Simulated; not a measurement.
**C$_{2}$H$_{2}$ClFS: single-point calculation**

System: C$_{2}$H$_{2}$ClFS, SMILES FCl.C#CS.
Method: B3LYP/aug-cc-pVDZ, RKS.

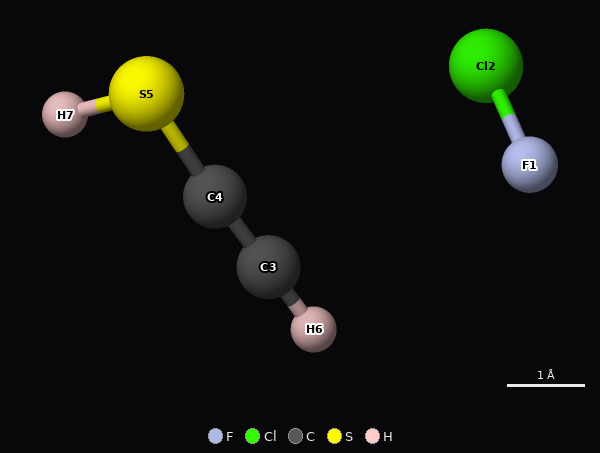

*The structure (ball-and-stick view, seen at a tilt; atoms are numbered from 1 in the order of the input).*

Bond lengths as drawn: Cl–F 1.68 Å, C–C 1.20 Å, C–H 1.05 Å, C–S 1.70 Å and H–S 1.34 Å.

### The input
```yaml
crystal:
  periodic: [false, false, false]
  atoms:
    - {symbol: F, position_ang: [-2.707750, 0.923690, -0.487920]}
    - {symbol: Cl, position_ang: [-2.217990, 0.784410, 1.113330]}
    - {symbol: C, position_ang: [0.564260, -1.051790, -0.864310]}
    - {symbol: C, position_ang: [1.297230, -0.351250, -0.222510]}
    - {symbol: S, position_ang: [2.249040, 0.721080, 0.681920]}
    - {symbol: H, position_ang: [-0.058310, -1.684240, -1.422980]}
    - {symbol: H, position_ang: [3.230870, -0.159370, 0.903160]}
basis:
  gaussian:
    orbitals: aug-cc-pVDZ
hamiltonian:
  xc: {name: B3LYP}
```

Hardware: 1 thread of Intel Xeon @ 2.50GHz (Skylake/Cascade Lake), 189 GiB of memory available, shared host.

Command:
```bash
dft run molecule.yaml --threads 1 --pin off --max-ram 2610MiB --events-out events.jsonl --progress --plain --runs-dir runs
```

### Log
```
Functional definition: B3LYP
  name "B3LYP"
  parameter a0 = 0.2
  parameter ax = 0.72
  parameter ac = 0.81
  exchange = (1 - a0 - ax)*slater_x + ax*b88_x + a0*exact_x
  correlation = (1 - ac)*vwn_rpa_c + ac*lyp_c
1462 factors; their error is unknown
mean field evaluation 1: about -28170.0281 eV, gradient 5.6e1 eV
mean field evaluation 2: about -28112.9380 eV, gradient 1.1e2 eV
mean field evaluation 4: about -28177.8493 eV, gradient 1.4e1 eV
mean field evaluation 8: about -28178.3823 eV, gradient 2.4e-1 eV
mean field evaluation 16: about -28178.5334 eV, gradient 1.6e-4 eV
mean field -28178.53338672 eV, -1035.5420018660 hartree, gradient 3.9e-5 eV, S^2 0.000000; 0 other end points of the search recorded, 0 dependent functions left out
reference -28178.53373275 eV, -1035.5420145825 hartree; 28, 28 occupied and 113, 113 virtual orbitals, 1462 factors
Total energy: -28178.53373275 eV, -1035.5420145825 hartree
```

### Results in brief

| quantity | value |
| --- | --- |
| outcome | converged |
| total energy | −1035.542015 hartree |
| basis functions | 141 |
| SCF solution under orbital rotations | stable |
| wall time | 11 s |
| peak memory | 0.3 GiB |
